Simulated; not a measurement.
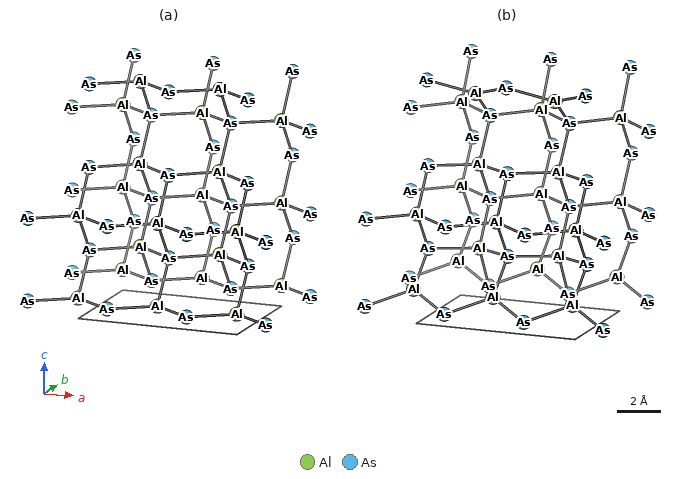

The structure of a slab of composition Al$_{6}$As$_{6}$ before (left) and after (right) a relaxation, at one scale.

Style: ball-and-stick. Shown: the 2 × 1 repeat of the cell, outlined in the plane, without the vacuum, slightly off an axis.

Level of theory: DFT, PBEsol, PAW, plane waves. Settings: plane-wave cutoff 420 eV; k-point mesh 6 × 4 × 1; no spin polarisation; atoms relaxed in a fixed cell; force threshold 0.03 eV/Å; at most 80 steps.

Question: Describe what moved and what it gained.

Answer: The atom that moves furthest relative to the layer's centre is an Al atom (0.62 Å at 36° to the normal (−c side)). By element the largest moves are Al 0.62 Å, As 0.26 Å. The cell stays as it was. Some distances before and after: Al–As 2.373 → 2.465 Å, Al–As 2.523 → 2.460 Å, Al–As 2.465 → 2.425 Å, Al–As 2.433 → 2.468 Å. Among the angles between lasting bonds that change: Al–As–Al 111.0° → 88.2°, Al–As–Al 108.9° → 88.2°, As–Al–As 109.3° → 124.0°. The energy falls by 1.419 eV per cell of the calculation in 4 geometry steps. The largest force component goes from 1.2 to 0.019 eV/Å. The run took 55 s on 1 × NVIDIA H100 80GB HBM3 with 2 threads of AMD EPYC 7R13 Processor, peak memory 1.4 GiB.
